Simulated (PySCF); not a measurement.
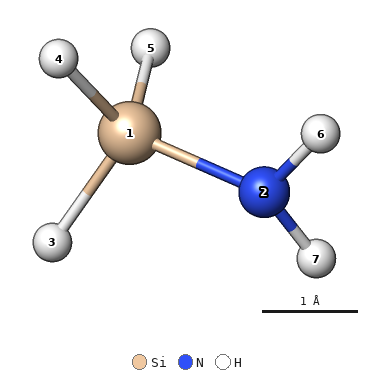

*The input geometry (ball-and-stick view, seen at a tilt; atoms are numbered from 1 in the order of the input).*

Bond lengths as drawn: H–N 1.01 Å, H–Si 1.49 Å and N–Si 1.72 Å.

Run report: SiNH5, frequency calculation

SiNH5, computed with RKS PBE0-D4/def2-TZVP, density fitting (PySCF 2.14.0).

The geometry comes from this level: PBE0-D4/def2-TZVP.

## Log
```
Vibrations: 174.21 389.25 624.88 701.36 851.93 916.25 923.63 977.58 983.85 1585.25 2174.54 2226.68 2230.84 3603.34 3695.18 cm⁻¹, zero-point energy 1.367468 eV
Total energy -9445.326082 eV, <S^2> 0.0000
```

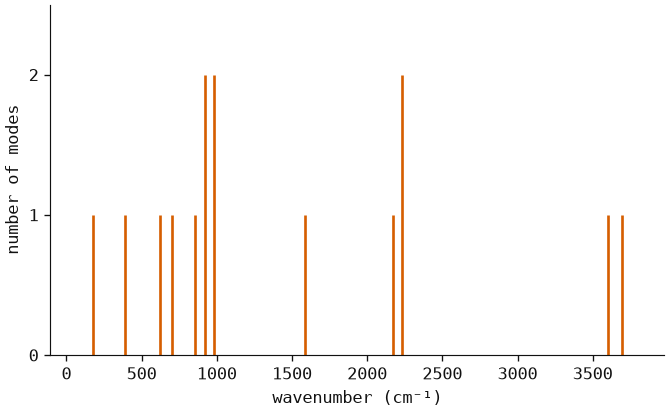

*Harmonic vibrational wavenumbers from the force constants; neighbouring modes closer than 16 cm⁻¹ are counted in one stick.*

15 modes from 174 to 3695 cm⁻¹, none imaginary.

This output came from the following input.

## The input
```python
import json, numpy as np
from pyscf import gto, scf, dft, mp, cc
EV, BOHR = 27.211386245988, 0.529177210903
mol = gto.M(atom="""
Si -0.375936 -0.425355 -0.996997
N -0.038484 -0.458338 0.689353
H -1.329800 0.685360 -1.249994
H 0.903272 -0.186130 -1.713895
H -0.979230 -1.667549 -1.567525
H 0.716151 -1.028895 1.035054
H -0.798804 -0.436548 1.349780
""", basis="def2-tzvp", charge=0, spin=0, max_memory=8670, verbose=0)
def mean_field(mol, dm=None):
    mf = dft.RKS(mol, xc="pbe0").density_fit()
    mf.conv_tol = 1e-9; mf.grids.level = 4
    mf.kernel(dm0=dm)
    if not mf.converged: mf = mf.newton().run(mf.mo_coeff, mf.mo_occ)
    assert mf.converged
    return mf
def d4(mol):
    from pyscf.dispersion.dftd4 import DFTD4Dispersion
    real = gto.M(atom=[(mol.atom_pure_symbol(i), mol.atom_coord(i)) for i in range(7)], unit='B', charge=mol.charge, spin=None, basis='def2-svp', verbose=0)
    r = DFTD4Dispersion(real, xc="pbe0", atm=True).get_dispersion(grad=True); return r["energy"], r["gradient"]
def energy_and_gradient(mol, dm=None):
    mf = mean_field(mol, dm); e, g = d4(mol)
    return mf, (mf.e_tot + e) * EV, (mf.nuc_grad_method().kernel()[:7] + g) * EV / BOHR
out = {}
from pyscf.hessian import thermo
mf = mean_field(mol); n = mol.natm; h = mf.Hessian().kernel(); x0 = mol.atom_coords()
for i in range(n):
    for a in range(3):
        g = []
        for s in (1, -1):
            x = x0.copy(); x[i, a] += s * 0.005; g.append(d4(mol.set_geom_(x, unit='B', inplace=False))[1])
        h[i, :, a, :] += (g[0] - g[1]) / 0.01
for i in range(n): h[i, i] -= h[i].sum(0)  # translational sum rule: the analytic Hessian lacks the grid's response
w = thermo.harmonic_analysis(mol, h, imaginary_freq=False)['freq_wavenumber']; r = w[w > 0] * 1.239842e-4; T = [298.15, 498.15, 698.15, 898.15]
print("Vibrations: " + " ".join(f"{a:.2f}" for a in w) + f" cm⁻¹, zero-point energy {r.sum() / 2:.6f} eV")
A = [r.sum() / 2 + 8.617333e-5 * t * np.log(1 - np.exp(-r / 8.617333e-5 / t)).sum() for t in T]
out.update(energy=(mf.e_tot + d4(mol)[0]) * EV, converged=True, hessian=(h.transpose(0, 2, 1, 3).reshape(3 * n, -1) * EV / BOHR**2).round(5).tolist(), temperatures=T, free_energy=A)
out['s2'] = mf.spin_square()[0]; out['nelec'] = mol.nelec
print(f"Total energy {out['energy']:.6f} eV, <S^2> {out['s2']:.4f}")
json.dump(out, open("out.json", "w"), default=float)
```

Launch command:
```bash
OMP_NUM_THREADS=4 python run.py
```

## Key numbers

```csv
quantity,value
outcome,converged
total energy,−9445.3261 eV
hardware,"4 threads of Arm Neoverse V2, 108 GiB of memory available, shared host"
wall time,56 s (CPU time 3.1 min)
peak memory,1.3 GiB
```
